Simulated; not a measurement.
# CH₇NOSi···SiH₄: what the fields show

Input file:

```
crystal:
  periodic: [false, false, false]
  atoms:
    - { symbol: Si, position_ang: [1.116742, 0.466285, -0.720927] }
    - { symbol: "N", position_ang: [1.919483, -1.073853, -0.361846] }
    - { symbol: O, position_ang: [-0.262506, 0.260226, -1.627885] }
    - { symbol: C, position_ang: [-1.405281, 1.043903, -1.511367] }
    - { symbol: H, position_ang: [2.162601, 1.282636, -1.431286] }
    - { symbol: H, position_ang: [0.662464, 1.164174, 0.542873] }
    - { symbol: H, position_ang: [0.760714, -1.116451, 1.65605] }
    - { symbol: Si, position_ang: [-0.562859, -0.743524, 2.127483] }
    - { symbol: H, position_ang: [1.326664, -1.849887, -0.051258] }
    - { symbol: H, position_ang: [2.627218, -1.385621, -1.036152] }
    - { symbol: H, position_ang: [-1.570242, 1.408916, -0.465094] }
    - { symbol: H, position_ang: [-1.373489, 1.938989, -2.178333] }
    - { symbol: H, position_ang: [-2.299627, 0.445267, -1.799265] }
    - { symbol: H, position_ang: [-1.140542, -1.835137, 2.990891] }
    - { symbol: H, position_ang: [-0.490821, 0.529009, 2.92489] }
    - { symbol: H, position_ang: [-1.470321, -0.534632, 0.941225] }
basis:
  gaussian: { orbitals: def2-SVP }
hamiltonian:
  xc: lda
relax:
  f_tol: 0.03
  max_steps: 50
output:
  orbitals: {}
```

Run with:

```sh
dft run input.yaml --threads 4 --pin off --max-ram 5120MiB --backend cpu --events-out ev --progress --plain --runs-dir out
```

The fields are those of the run's last geometry, not of the input's.

Theory: RKS LDA/def2-SVP.

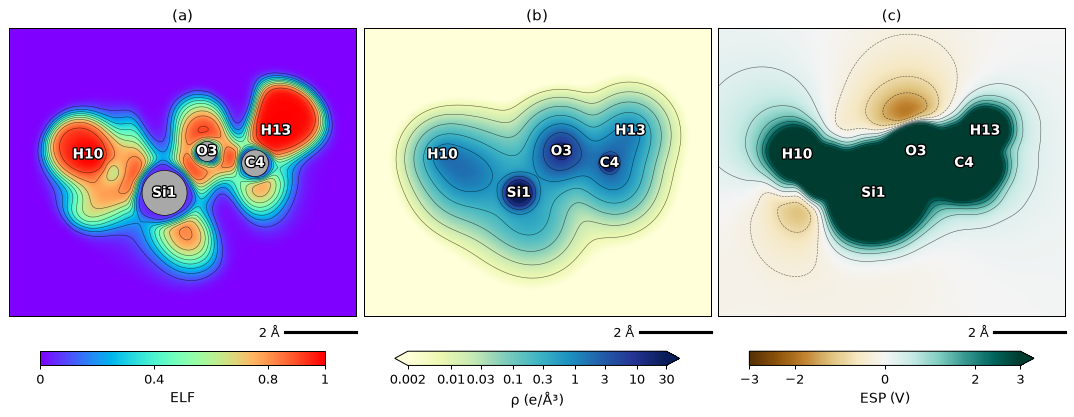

Figure 1. (a) ELF; (b) electron density; (c) molecular electrostatic potential on the plane of atoms Si1, O3 and C4. Grey discs cover the atomic cores in the ELF map.

> Read the bonding off the picture.

- The plane passes through Si, O, C and H nuclei.
- C–O (1.39 Å): ρ at the midpoint is about 2.1 e/Å³, with its minimum of 1.8 e/Å³ about 0.5 Å from C; the ELF peaks at about 0.90 between the atoms (a shared but strongly polarised pair).
- Si–O (1.67 Å): ρ is about 1.1 e/Å³ halfway; the ELF peaks at about 0.90 between the atoms; a shared but strongly polarised pair.
- C–H (1.11 Å): ρ is about 1.9 e/Å³ halfway; the ELF climbs to about 1 towards the hydrogen, as it does in any bond to H: an ordinary covalent bond to hydrogen.
- The ELF also peaks beside O3, away from the bonds: lone-pair regions.
- Outside the dense part of the complex the potential is most negative (−1.9 V) near O3.

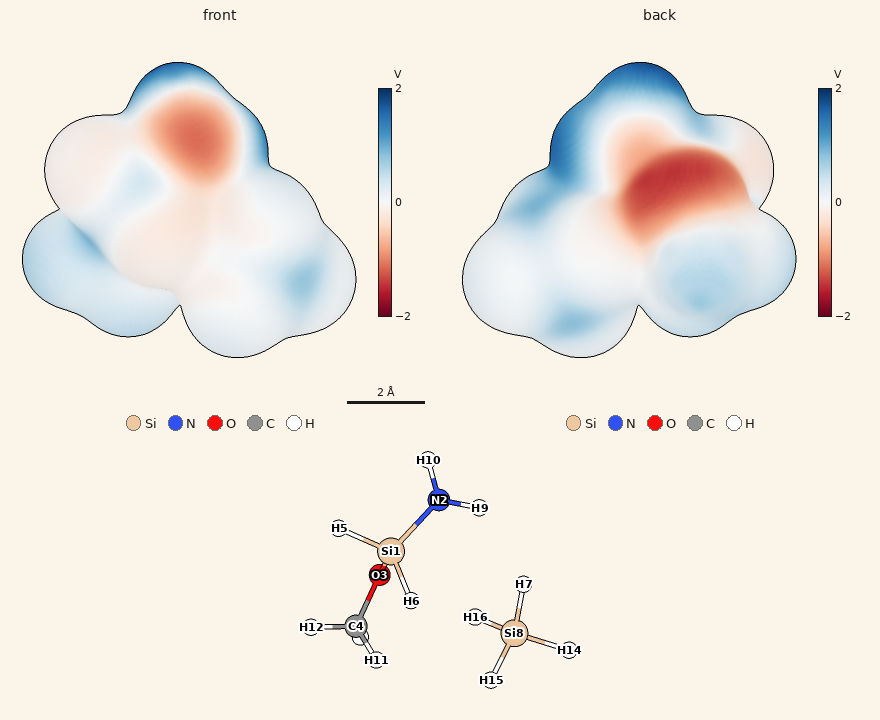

Figure 2. The electrostatic potential painted on the density surface at 0.002 e/bohr³, seen from the front and from behind; the colour scale runs from red (negative) to blue (positive). The bare structure is drawn below in the same view.

> Which sites attract a positive test charge, and which a negative one?

A positive charge is drawn to the negative regions and a negative charge to the positive ones. The most negative region (about −1.4 V, or −32 kcal/mol for a unit charge) lies over O3, the most positive (about +1.7 V, or +39 kcal/mol for a unit charge) over H10. O3 is a likely acceptor of a hydrogen bond.

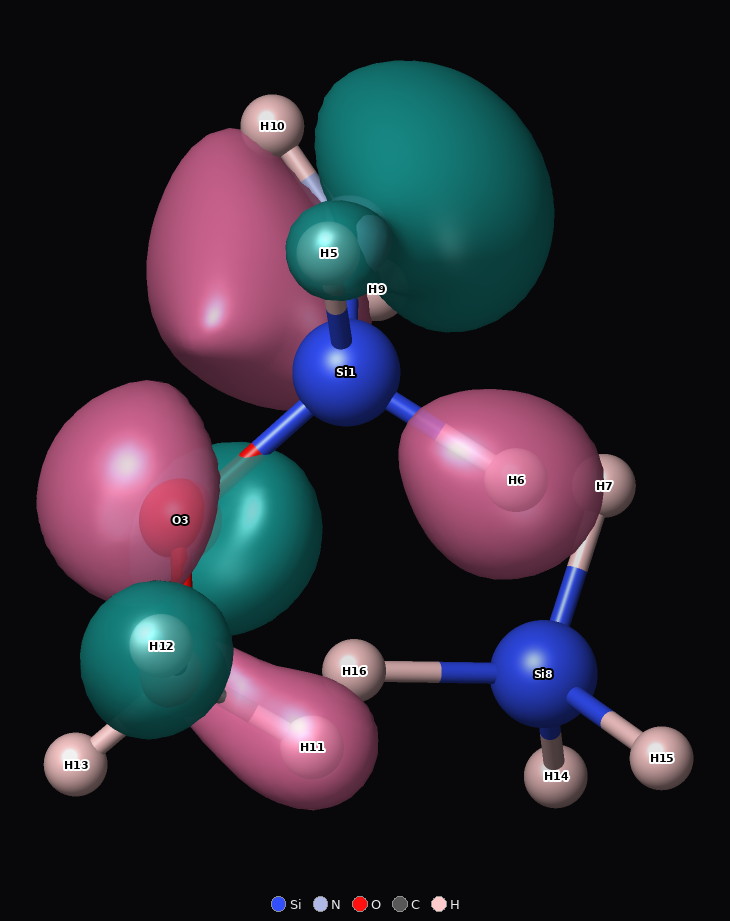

Figure 3. The HOMO at ±0.1 Å⁻³ᐟ² (teal and pink are the two phases), seen at an oblique angle.

> What is the character of this orbital?

By Hirshfeld shares it lies mainly on N2 (about 45 %) and O3 (about 20 %). Its energy is −6.13 eV.

Timing: the LDA/def2-SVP relaxation behind this (16 atoms in its input) took 28 s of wall time on 4 threads of Arm Neoverse N1, with a peak memory of 0.18 GiB. The host was shared with other jobs. The program was a development build.
